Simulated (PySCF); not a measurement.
Run report: GaBr, excited-state calculation

System: GaBr.
Method: TDDFT CAM-B3LYP/def2-TZVPD, vertical, gas phase, core orbitals frozen in the response (PySCF 2.14.0).

The geometry comes from this level: PBE0-D3(BJ)/def2-TZVPD.

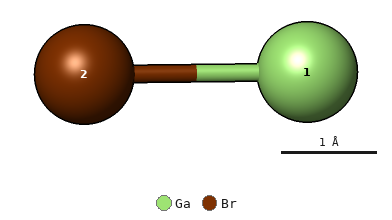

Fig. 1: The structure as given in the input (ball-and-stick view, seen at a tilt; atoms are numbered from 1 in the order of the input). Sticks mark near contacts. Bond lengths as drawn: Br–Ga 2.37 Å.

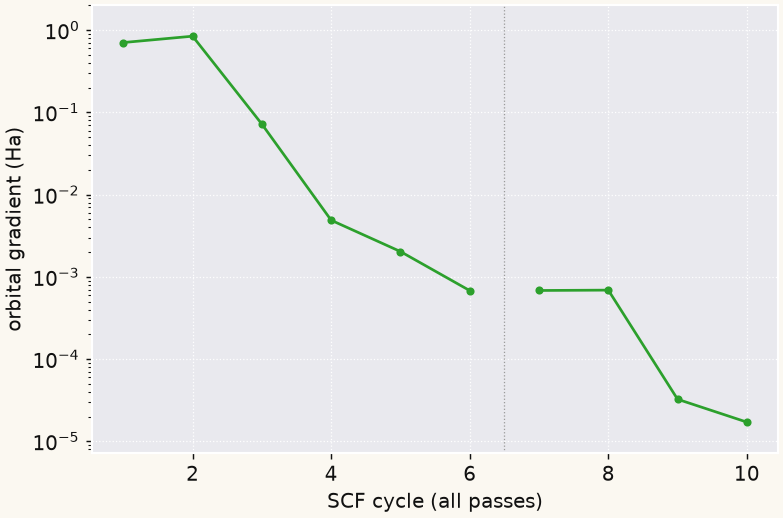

Fig. 2: Convergence of the self-consistent field: orbital gradient against the SCF cycle. The dotted line marks the change from a coarse to the final integration grid. The first 6 cycles use a coarse grid, the final grid takes over at cycle 7, and the field converges after 10 cycles in all.

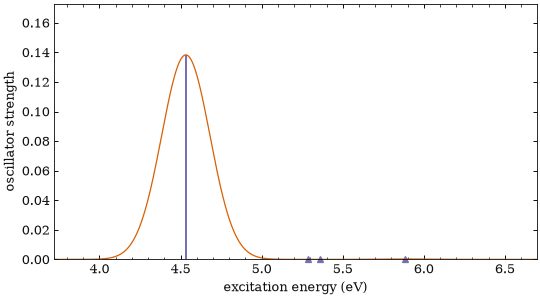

Fig. 3: Computed excitations as sticks (degenerate states added up, dark ones marked on the axis), with a Gaussian envelope of 0.35 eV full width at half maximum, scaled to the tallest. Of the 6 states the lowest lies at 4.53 eV (f = 0.069); the strongest line is at 4.53 eV, or 274 nm (f = 0.138, summed over 2 states that lie within 0.004 eV).

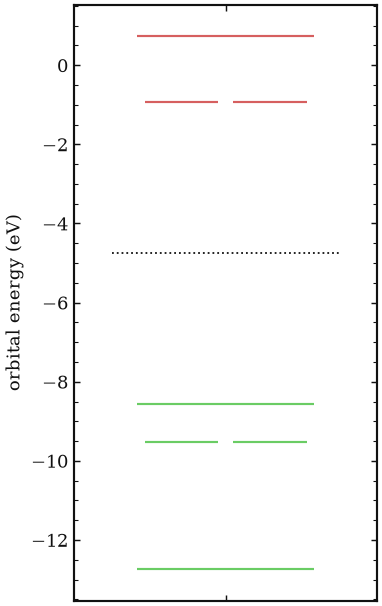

Fig. 4: Orbital energies near the frontier; the dotted line parts filled from empty levels, and levels within 0.02 eV of each other stand side by side. Highest filled −8.57 eV, lowest empty −0.93 eV, 7.64 eV apart.

The input that produced these results follows, with the program's output.

Input:
```
{"job": {"kind": "uv", "xc": "CAM-B3LYP", "basis": "def2-TZVPD", "nstates": 6, "ntriplets": 2}, "charge": 0, "multiplicity": 1, "parts": [{"atoms": "0-0", "charge": 1, "multiplicity": 1}, {"atoms": "1-1", "charge": -1, "multiplicity": 1}]}
Ga    -0.068226    -0.099544    -0.183280
Br     0.307230     0.239466    -2.503340
```

The first line tells a small driver script what to run in PySCF; the rest is the geometry in Å.

Run as:
```bash
OMP_NUM_THREADS=1 python <driver script> task.json out
```

Output:
```
coarse grid: 14752 points
cycle   1  E = -4499.2620537067  dE = -1.565e+00  |g| = 7.069e-01  |ddm| = 1.209e+00
cycle   2  E = -4499.2502149718  dE =  1.184e-02  |g| = 8.442e-01  |ddm| = 9.615e-01
cycle   3  E = -4499.3214698112  dE = -7.125e-02  |g| = 7.197e-02  |ddm| = 4.789e-01
cycle   4  E = -4499.3217712908  dE = -3.015e-04  |g| = 4.880e-03  |ddm| = 3.453e-02
cycle   5  E = -4499.3217833925  dE = -1.210e-05  |g| = 2.031e-03  |ddm| = 1.387e-02
cycle   6  E = -4499.3217847249  dE = -1.332e-06  |g| = 6.804e-04  |ddm| = 4.157e-03
final grid: 26368 points
cycle   7  E = -4499.3218008260  dE = -1.430e-07  |g| = 6.828e-04  |ddm| = 1.585e-03
cycle   8  E = -4499.3218008457  dE = -1.972e-08  |g| = 6.898e-04  |ddm| = 1.084e-03
cycle   9  E = -4499.3218009042  dE = -5.848e-08  |g| = 3.246e-05  |ddm| = 4.436e-04
cycle  10  E = -4499.3218009052  dE = -9.732e-10  |g| = 1.712e-05  |ddm| = 8.597e-05
converged SCF energy = -4499.3218009052

Static polarisability (au): isotropic 57.612, principal 47.536 47.536 77.763

Singlet excitations
state   eV       nm        f      main configurations
  1   4.5325    273.5   0.06915   H->L 0.73, H->L+1 0.26
  2   4.5325    273.5   0.06915   H->L+1 0.73, H->L 0.26
  3   5.2883    234.5   0.00000   H-1->L+1 0.25, H-2->L 0.25, H-1->L 0.24
  4   5.3593    231.3   0.00000   H-2->L+1 0.40, H-1->L 0.40, H-2->L 0.09
  5   5.3593    231.3   0.00000   H-1->L+1 0.40, H-2->L 0.40, H-1->L 0.09
  6   5.8842    210.7   0.00027   H-2->L+1 0.20, H-1->L 0.20, H-2->L 0.19

Triplet excitations (Tamm-Dancoff, eV): 3.3734 3.3734
```

Summary:

| quantity | value |
| --- | --- |
| outcome | converged |
| total energy | −4499.321801 hartree |
| HOMO | −8.57 eV |
| LUMO | −0.93 eV |
| dipole moment | 2.67 D |
| mean polarisability | 57.61 a.u. |
| lowest singlet excitation | 4.53 eV |
| hardware | 1 CPU thread, shared host |
| wall time | 5.1 s |
| peak memory | 0.48 GiB |

Remarks:

Spin–orbit coupling is left out, which matters for the heavy atoms.

Hardware: one thread of Arm Neoverse V1. The machine was shared with other jobs.
